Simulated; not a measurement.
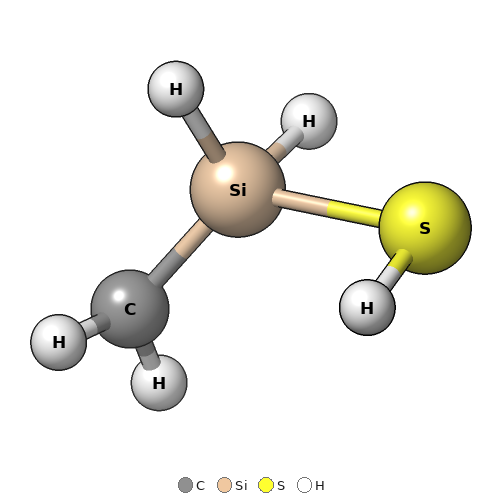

State: charge −1, singlet. The computed structure is the end point of a PBE-D4/def2-SVPD optimisation. No frequency run is at hand to confirm it as a minimum. Method: RKS PBE-D4/def2-SVPD.

What does the calculation give?

The species is CH₅SSi⁻.
- dispersion correction: −17.9 kJ/mol

Run time: the run behind this (8 atoms in its input) took 22 s of wall time on 2 threads of Arm Neoverse V1. The host was shared, and the program was a development build.
